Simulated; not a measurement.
A series of calculations on SiN₂H₈O

## 1. Relaxation

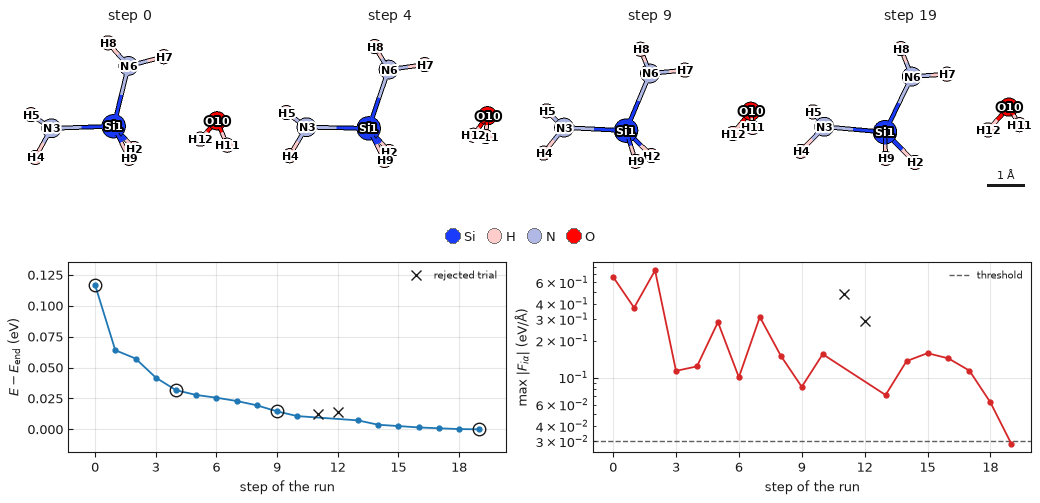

Frames of a relaxation of SiN2H8O, marked on the history of the run. The picture is a ball-and-stick view, seen face on.

The run was meant to prepare an end point of a later path (reaction) calculation, from a guessed geometry; whether the relaxed structure still is that end point isn't judged here.

Method: RKS PBE0-D4/6-31G*. (no spin polarisation; force threshold 0.03 eV/Å; at most 50 steps)

Describe the path.

The energy falls by 0.117 eV in 17 accepted moves (19 points after the start). Largest force component: 0.67 eV/Å at the start, 0.029 eV/Å at the end. The line search rejected the trial steps at points 11, 12 of the run, counted from 0. The atom that moves furthest after the best rigid fit is H9 (0.80 Å). By element the largest moves are H 0.80 Å, O 0.69 Å, Si 0.41 Å, N 0.36 Å. Among the contacts that change: Si1–H2 1.477 → 1.507 Å, O10–H12 0.984 → 0.968 Å, Si1–N3 1.727 → 1.721 Å, Si1–N6 1.717 → 1.711 Å. Among the angles between lasting bonds that change: H2–Si1–N6 108.0° → 102.7°, N3–Si1–N6 105.7° → 109.3°, H2–Si1–N3 114.2° → 117.6°. Among other motions, groups turn about Si1–N6 by about 30°. Cost: 79 s on 1 thread of Arm Neoverse V1, with other jobs on the host, peak memory 0.16 GiB. From step 0 to 4: H12 moves most (0.38 Å), energy −0.085 eV. From step 4 to 9: H11 moves most (0.33 Å), energy −0.017 eV. From step 9 to 19: H2 moves most (0.41 Å), energy −0.015 eV.

## 2. Relaxation

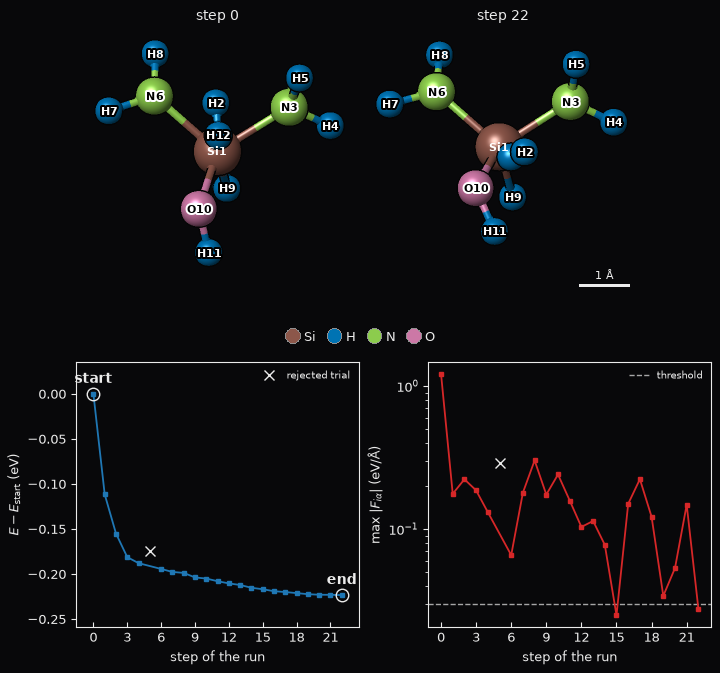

First and last geometry of a relaxation of SiN₂H₈O, with the history of the run. The picture is a ball-and-stick view, seen at a tilt.

The run was meant to prepare an end point of a later path (reaction) calculation, from a guessed geometry; whether the relaxed structure still is that end point isn't judged here.

Theory: RKS PBE0-D4/6-31G* in the program. Settings: no spin polarisation; force threshold 0.03 eV/Å; at most 50 steps.

**Read the history and describe the run.**

It converged. Over 21 accepted moves (22 points after the start) the energy falls by 0.223 eV. Largest force component: 1.2 eV/Å at the start, 0.028 eV/Å at the end. The line search rejected the trial step at point 5 of the run, counted from 0. The forces were under the threshold at step 15 (counted from 0), but the run went on from there. H2 moves most after the best rigid fit: 1.98 Å. By element the largest moves are H 1.98 Å, N 0.53 Å, O 0.45 Å, Si 0.24 Å. Some distances before and after: H2–H12 0.709 → 0.747 Å, Si1–O10 1.675 → 1.670 Å.

Limits of the set-up: the start holds two separate molecules, 2.2 Å apart at their closest, whose relative position is a soft coordinate.

## 3. Path

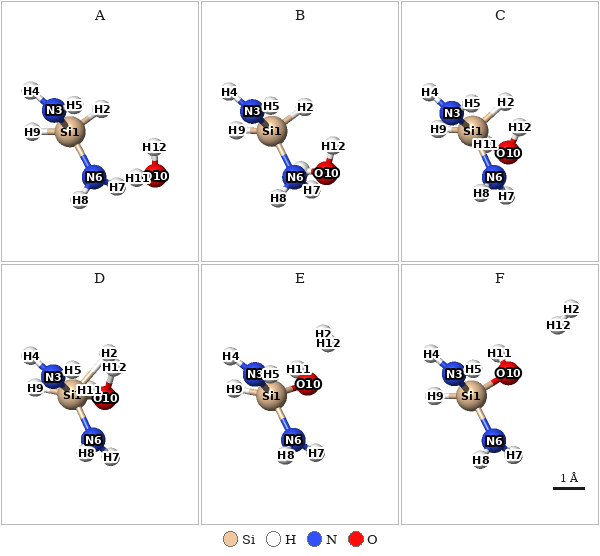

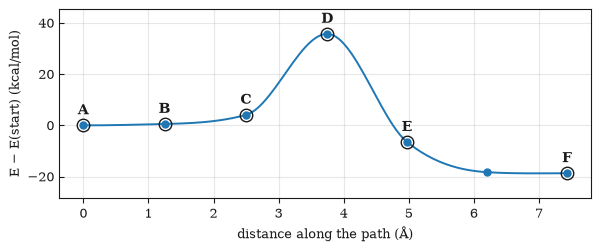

A search for the minimum-energy path of SiN2H8O by the nudged elastic band. Images are numbered from 0 (start) to 6 (end). Frames A to F are images 0, 1, 2, 3, 4, 6. The picture is a ball-and-stick view, seen from a free direction.

All numbers below come from an electronic-structure code, RKS PBE0-D4/6-31G*. Set-up: 5 movable images; climbing image; force threshold 0.03 eV/Å; iteration limit 60; starting path through a guess of the saddle point.

Question: What happens along the path, and what is the barrier?

Answer: Breaking: O10–H12 (0.97 → 1.26 at the top → 2.48 Å), Si1–H2 (1.51 → 1.80 at the top → 4.37 Å). Forming: H2–H12 (2.30 → 0.99 at the top → 0.75 Å), Si1–O10 (3.67 → 1.93 at the top → 1.67 Å). The highest point, image 3, lies 35.7 kcal/mol above the start and 54.4 kcal/mol above the end; the end is at −18.7 kcal/mol relative to the start. The band converged in 18 iterations. The largest component of the band force went from 5.5 to 0.021 eV/Å. The climbing image converged on the top of the path. Its vibrational analysis gives one imaginary mode (1276i cm⁻¹), as a transition state must have.

Cost: 5.8 min on 1 thread of Arm Neoverse V1, with other jobs on the host, peak memory 0.16 GiB.
